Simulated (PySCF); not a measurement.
# NMR shielding calculation, with input and output: C3H9BO

C3H9BO, SMILES CBOCC, computed with GIAO WP04/pcSseg-1 NMR shielding, non-relativistic, gas phase (PySCF 2.14.0).

The geometry comes from this level: PBE0-D3(BJ)/def2-SVP. Figures and captions count atoms from 1; the log counts them from 0 in places.

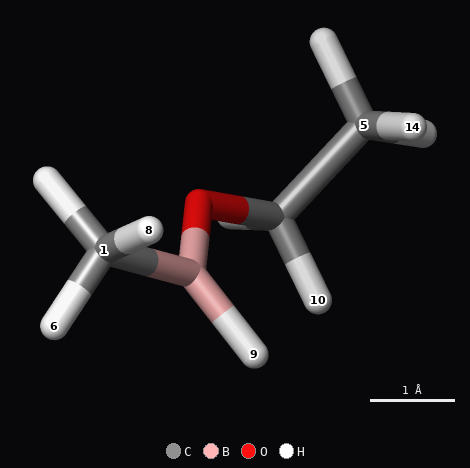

*The structure (stick view, seen at a tilt; atoms are numbered from 1 in the order of the input).*

### The input
```
{"job": {"kind": "nmr", "xc": "WP04", "basis": "pcSseg-1", "pop": false}, "charge": 0, "multiplicity": 1}
C     -2.141793     1.315351    -0.024200
B     -1.114402     0.317400     0.607192
O     -0.154953    -0.231325    -0.163034
C      0.826865    -1.112995     0.337924
C      2.195310    -0.472062     0.293779
H     -3.175491     1.042759     0.244713
H     -2.057401     1.388357    -1.118205
H     -1.979324     2.320350     0.404727
H     -1.144924     0.023793     1.791812
H      0.569186    -1.416452     1.368243
H      0.808489    -2.018160    -0.291630
H      2.962521    -1.179227     0.643753
H      2.448619    -0.165572    -0.731988
H      2.230767     0.420205     0.937336
```

The first line tells a small driver script what to run in PySCF; the rest is the geometry in Å.

Launch command:
```bash
OMP_NUM_THREADS=1 python <driver script> task.json out
```

### The program's output
```
coarse grid: 11016 points
cycle   1  E = -225.0411345506  dE =  2.561e-01  |g| = 9.926e-01  |ddm| = 3.079e+00
cycle   2  E = -224.6044498894  dE =  4.367e-01  |g| = 1.750e+00  |ddm| = 2.218e+00
cycle   3  E = -225.2184040682  dE = -6.140e-01  |g| = 2.830e-01  |ddm| = 1.744e+00
cycle   4  E = -225.2344158126  dE = -1.601e-02  |g| = 7.277e-02  |ddm| = 2.191e-01
cycle   5  E = -225.2356793923  dE = -1.264e-03  |g| = 1.148e-02  |ddm| = 5.785e-02
cycle   6  E = -225.2357115966  dE = -3.220e-05  |g| = 3.014e-03  |ddm| = 1.280e-02
cycle   7  E = -225.2357139787  dE = -2.382e-06  |g| = 4.784e-04  |ddm| = 3.397e-03
final grid: 104392 points
cycle   8  E = -225.2915841950  dE = -5.177e-05  |g| = 9.506e-03  |ddm| = 2.266e-02
cycle   9  E = -225.2915647157  dE =  1.948e-05  |g| = 1.376e-02  |ddm| = 1.420e-02
cycle  10  E = -225.2916040430  dE = -3.933e-05  |g| = 1.987e-03  |ddm| = 8.456e-03
cycle  11  E = -225.2916048113  dE = -7.683e-07  |g| = 1.653e-04  |ddm| = 1.526e-03
cycle  12  E = -225.2916048160  dE = -4.675e-09  |g| = 6.970e-05  |ddm| = 1.668e-04
cycle  13  E = -225.2916048173  dE = -1.320e-09  |g| = 1.460e-05  |ddm| = 7.627e-05
cycle  14  E = -225.2916048174  dE = -5.190e-11  |g| = 3.945e-06  |ddm| = 1.332e-05
```

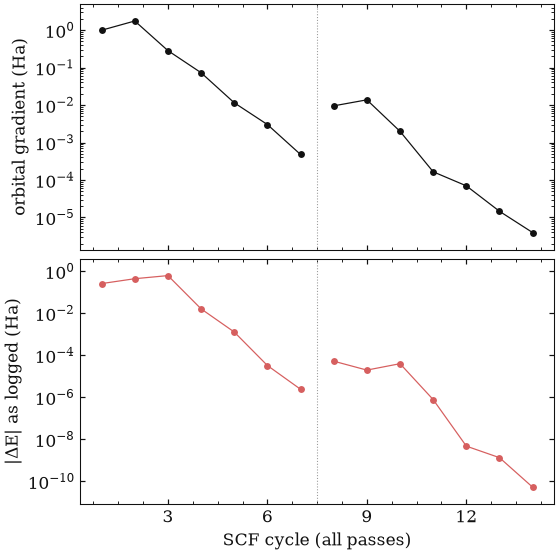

*Convergence of the self-consistent field: orbital gradient and size of the energy change against the SCF cycle. The dotted line marks the change from a coarse to the final integration grid.*

The first 7 cycles use a coarse grid, the final grid takes over at cycle 8, and the field converges after 14 cycles in all.

```
converged SCF energy = -225.2916048174

GIAO shielding tensors (ppm)
atom      isotropic    diamagn.    paramagn.     s11        s22        s33       span
  0 C      165.648     254.009     -88.361    150.030    167.695    179.218     29.188
  1 B       46.603     195.830    -149.228      7.301     50.062     82.445     75.144
  2 O      120.695     402.093    -281.398    -49.511    114.395    297.203    346.714
  3 C       99.347     244.121    -144.773     67.182     79.814    151.046     83.863
  4 C      151.299     247.701     -96.402    135.743    148.824    169.329     33.586
  5 H       31.083      28.965       2.118     28.236     28.692     36.322      8.086
  6 H       31.104      32.523      -1.419     27.517     30.048     35.746      8.229
  7 H       31.197      30.320       0.877     28.439     28.925     36.226      7.786
  8 H       26.995      32.456      -5.461     25.994     26.664     28.326      2.332
  9 H       27.781      30.572      -2.791     24.301     28.198     30.844      6.543
 10 H       27.549      29.584      -2.036     23.602     27.440     31.605      8.003
 11 H       30.585      26.993       3.592     27.342     27.803     36.611      9.268
 12 H       29.980      30.085      -0.105     26.897     28.381     34.660      7.763
 13 H       30.433      30.781      -0.348     27.325     29.148     34.826      7.501
```

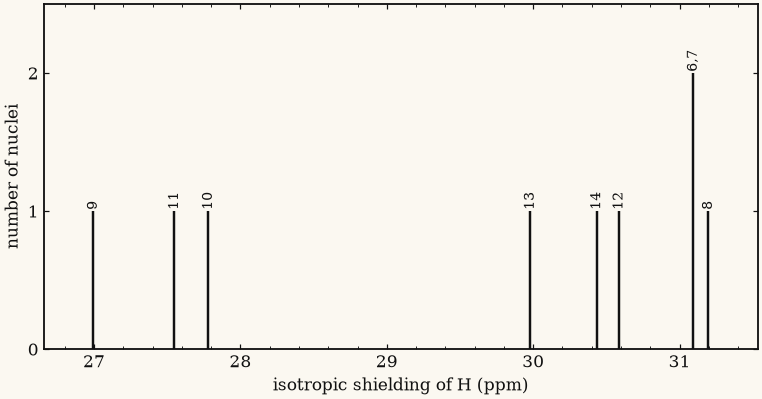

*Isotropic shieldings of the hydrogen nuclei in this fixed geometry, labelled by atom number; shielding grows to the right, so chemical shift grows to the left.*

The least shielded is H9 (27.0 ppm), the most shielded H8 (31.2 ppm).

### Summary

```tsv
quantity	value
outcome	converged
total energy	−225.291605 hartree
HOMO	−9.46 eV
LUMO	−1.53 eV
dipole moment	1.29 D
isotropic shielding, C	99.3 to 165.6 ppm
isotropic shielding, B	46.6 ppm
isotropic shielding, O	120.7 ppm
isotropic shielding, H	27.0 to 31.2 ppm
hardware	1 CPU thread, shared host
wall time	7.6 s
peak memory	0.62 GiB
```

Hardware used: one thread of Arm Neoverse V2. The machine was shared with other jobs.
